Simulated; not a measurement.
# doublet [NH4]2+: levels of theory compared

We compute a comparison of 6 runs (UHF/3-21G, UHF/6-31G, U-r2SCAN/6-31G, UBLYP/3-21G, UPBE0/3-21G, UCCSDT/6-31G) of doublet [NH4]2+. 

The calculation is run with an electronic-structure code.

2 further runs of the same task are left out: 2 set aside as unsound or not needed.

**1. The system as given**

The species is [NH4]2+ (5 atoms), meant as a doublet with charge +2. SMILES of the parent species: `[NH4+]`. The shape is that of a PBE0-D4/def2-TZVP optimisation. That shape belongs to the parent species and isn't relaxed for this state.

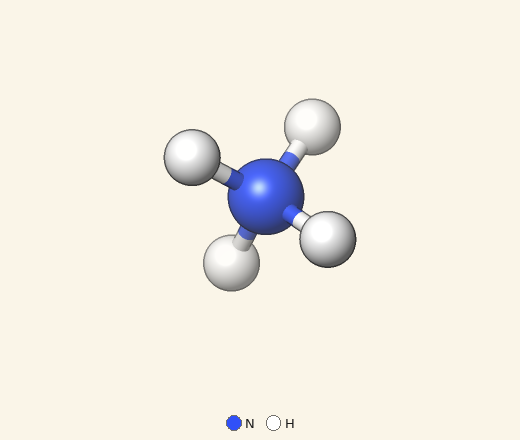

The structure, seen from a chosen angle (nitrogen blue, hydrogen white).

**2. A single-point energy at UHF/3-21G (run 1)**

Input file input.yaml:

```yaml
crystal:
  periodic: [false, false, false]
  atoms:
    - {symbol: "N", position_ang: [0.000010, 0.000010, -0.000000]}
    - {symbol: H, position_ang: [0.453330, -0.447860, 0.801010]}
    - {symbol: H, position_ang: [-0.972430, 0.216180, 0.235210]}
    - {symbol: H, position_ang: [0.023940, -0.633460, -0.803650]}
    - {symbol: H, position_ang: [0.495160, 0.865130, -0.232580]}
basis:
  gaussian: {orbitals: 3-21G.json}
total_charge: 2
magnetization: {spin_polarized: true, initial_magnetization: 1}
hamiltonian: {xc: hf}
accuracy: high
```

The basis set 3-21G is read from a file made from the Basis Set Exchange's data (not shown).

Run with:

```bash
dft run input.yaml --threads 1 --pin off --max-ram 3480MiB --events-out events.jsonl --progress --plain --runs-dir runs
```

The program printed:

```text
Warning: RAYON_NUM_THREADS=1 ignored (pool sized by the plan → 1); use --threads N
Functional definition: HF
  name "HF"
  exchange = exact_x
  correlation = 0
338 factors; integrals over basis functions are off by at most 3.8e-9 eV
mean field evaluation 1: about -1501.3711 eV, gradient 3.0e1 eV
mean field evaluation 2: about -1501.3665 eV, gradient 3.0e1 eV
mean field evaluation 4: about -1504.4193 eV, gradient 9.7e-1 eV
mean field evaluation 8: about -1504.4310 eV, gradient 1.9e-1 eV
mean field evaluation 16: about -1504.4876 eV, gradient 6.5e-2 eV
mean field evaluation 32: about -1504.3915 eV, gradient 1.4e-1 eV
mean field evaluation 64: about -1504.4663 eV, gradient 3.0e-1 eV
mean field evaluation 96: about -1504.4665 eV, gradient 5.9e-2 eV
mean field evaluation 128: about -1504.4412 eV, gradient 1.7e-1 eV
mean field evaluation 160: about -1504.4645 eV, gradient 2.7e-1 eV
mean field evaluation 192: about -1504.4710 eV, gradient 8.0e-2 eV
mean field evaluation 224: about -1504.4050 eV, gradient 1.7e-1 eV
mean field evaluation 256: about -1504.4619 eV, gradient 8.6e-2 eV
mean field -1504.48788547 eV, -55.2889100124 hartree, gradient 2.3e-8 eV, S^2 0.753356; 1 other end points of the search recorded, 0 dependent functions left out
reference -1504.48788547 eV, -55.2889100124 hartree; 5, 4 occupied and 12, 13 virtual orbitals, 338 factors
Total energy: -1504.48788547 eV, -55.2889100124 hartree
```

Wall time 0.18 s (1 thread of Arm Neoverse V1, shared host).

**3. The energy at UHF/6-31G (run 2)**

Input file molecule.yaml:

```yaml
crystal:
  periodic: [false, false, false]
  atoms:
    - symbol: N
      position_ang: [0.000010, 0.000010, -0.000000]
    - symbol: H
      position_ang: [0.453330, -0.447860, 0.801010]
    - symbol: H
      position_ang: [-0.972430, 0.216180, 0.235210]
    - symbol: H
      position_ang: [0.023940, -0.633460, -0.803650]
    - symbol: H
      position_ang: [0.495160, 0.865130, -0.232580]
basis:
  gaussian: {orbitals: 6-31G}
total_charge: 2
magnetization: {spin_polarized: true, initial_magnetization: 1}
hamiltonian: {xc: hf}
accuracy: high
```

Run with:

```bash
dft run molecule.yaml --threads 1 --pin off --max-ram 3480MiB --events-out events.jsonl --progress --plain --runs-dir runs
```

The program printed:

```text
Warning: RAYON_NUM_THREADS=1 ignored (pool sized by the plan → 1); use --threads N
Functional definition: HF
  name "HF"
  exchange = exact_x
  correlation = 0
407 factors; integrals over basis functions are off by at most 3.2e-9 eV
mean field evaluation 1: about -1508.4834 eV, gradient 3.0e1 eV
mean field evaluation 2: about -1508.4837 eV, gradient 3.0e1 eV
mean field evaluation 4: about -1512.1849 eV, gradient 1.0e0 eV
mean field evaluation 8: about -1512.2006 eV, gradient 1.9e-1 eV
mean field evaluation 16: about -1512.2545 eV, gradient 5.1e-6 eV
mean field evaluation 32: about -1512.2309 eV, gradient 2.8e-1 eV
mean field evaluation 64: about -1512.2316 eV, gradient 1.3e-1 eV
mean field evaluation 96: about -1512.2547 eV, gradient 2.0e-8 eV
mean field evaluation 128: about -1512.2264 eV, gradient 1.3e-1 eV
mean field evaluation 160: about -1512.1771 eV, gradient 1.7e-1 eV
mean field evaluation 192: about -1512.2058 eV, gradient 1.5e0 eV
mean field evaluation 224: about -1512.2294 eV, gradient 3.2e-2 eV
mean field evaluation 256: about -1512.2314 eV, gradient 5.7e-2 eV
mean field evaluation 288: about -1512.2467 eV, gradient 1.3e-1 eV
mean field -1512.25472409 eV, -55.5743360672 hartree, gradient 1.8e-8 eV, S^2 0.753534; 2 other end points of the search recorded, 0 dependent functions left out
reference -1512.25472409 eV, -55.5743360672 hartree; 5, 4 occupied and 12, 13 virtual orbitals, 407 factors
Total energy: -1512.25472409 eV, -55.5743360672 hartree
```

Run time: 0.24 s. Hardware: 1 thread of Arm Neoverse V1, shared host.

Runs 3 to 5 aren't shown in full; the table further down has their settings and results.

**4. A single-point energy at UCCSDT/6-31G (run 6)**

Input file job.yaml:

```yaml
crystal:
  periodic: [false, false, false]
  atoms:
    - {symbol: N, position_ang: [0.000010, 0.000010, -0.000000]}
    - {symbol: H, position_ang: [0.453330, -0.447860, 0.801010]}
    - {symbol: H, position_ang: [-0.972430, 0.216180, 0.235210]}
    - {symbol: H, position_ang: [0.023940, -0.633460, -0.803650]}
    - {symbol: H, position_ang: [0.495160, 0.865130, -0.232580]}
basis:
  gaussian: {orbitals: 6-31G}
total_charge: 2
magnetization: {spin_polarized: true, initial_magnetization: 1}
correlation: {method: ccsdt, frozen_orbitals: {H: 0, "N": 1}}
accuracy: high
scf: {omitted_lower_state_checks: [cluster_reference, increment]}
```

Run with:

```bash
dft run job.yaml --threads 1 --pin off --max-ram 3480MiB --events-out events.jsonl --progress --plain --runs-dir runs
```

The program printed:

```text
Warning: RAYON_NUM_THREADS=1 ignored (pool sized by the plan → 1); use --threads N
[... 14 lines left out ...]
1 core orbitals not correlated: weight in the atoms' cores, before any rotation towards them, 1.000 or more for the frozen orbitals, at most 0.000 for the correlated occupied ones
[... 95 lines left out ...]
Total energy: -1515.01218450 eV, -55.6756708681 hartree
Checks for a lower state left out: cluster_reference, increment
```

Wall time 2.1 s (1 thread of Arm Neoverse V1, shared host).

**5. The series**

| run | level | frozen core orbitals | energy (Eh) | ⟨S²⟩ | wall time |
| --- | --- | --- | --- | --- | --- |
| 1 | UHF/3-21G | – | -55.288910 | 0.753 | 0.18 s |
| 2 | UHF/6-31G | – | -55.574336 | 0.754 | 0.24 s |
| 3 | U-r2SCAN/6-31G | – | -55.868259 | 0.751 | 7.5 s |
| 4 | UBLYP/3-21G | – | -55.587852 | 0.750 | 2.9 s |
| 5 | UPBE0/3-21G | – | -55.543159 | 0.750 | 1.4 s |
| 6 | UCCSDT/6-31G | 1 | -55.675671 | 0.754 | 2.1 s |

**6. Summary of results**

```
                                         quantity         value
                              run 6: total energy  -55.67567 Eh
run 6: correlation energy (1 core orbital frozen)    -101.3 mEh
         run 6: ⟨S²⟩ of the reference determinant         0.754
                             run 6: T1 diagnostic         0.079
```

In words: Totals of different functionals can't be ranked against each other. All runs together took 14 s, the longest 7.5 s.
